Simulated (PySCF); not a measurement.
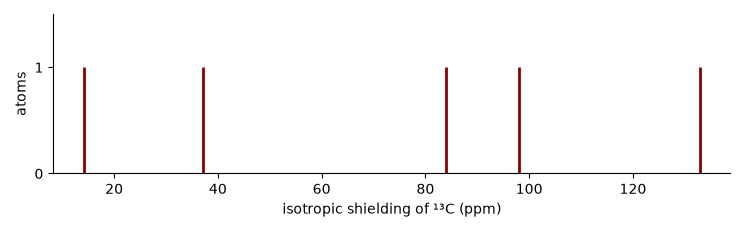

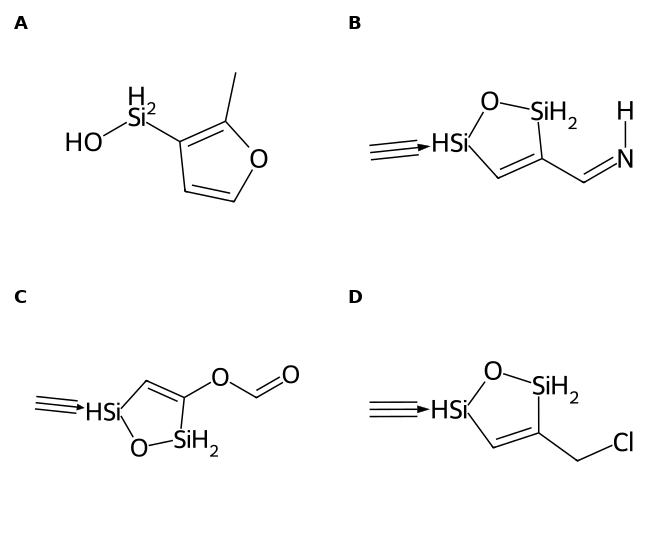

The sticks are computed shieldings of one of the molecules, for one fixed geometry (GFN2-xTB) with near-equal lines merged to their mean. Low shielding means a high chemical shift. Method: GIAO PBE0/pcSseg-1 NMR shielding, non-relativistic, gas phase (PySCF 2.14.0).

**Match the spectrum to a structure.**

D, `C#C[Si@@H]1C=C(CCl)[SiH2]O1`. Its 5 C atoms give lines at 14.2, 37.1, 84.0, 98.1, 132.8 ppm.

The geometry is semi-empirical. Around Si such bond lengths and angles can be off by a tenth of an ångström or more and by several degrees, and values that hang on the shape move with them.

Timing: 4 timed runs behind this (PBE0/pcSseg-1 NMR shielding; inputs of 16 atoms) needed 51 to 89 s of wall time each, on one thread of Arm Neoverse N1. The hosts were shared with other jobs, which can slow a run.
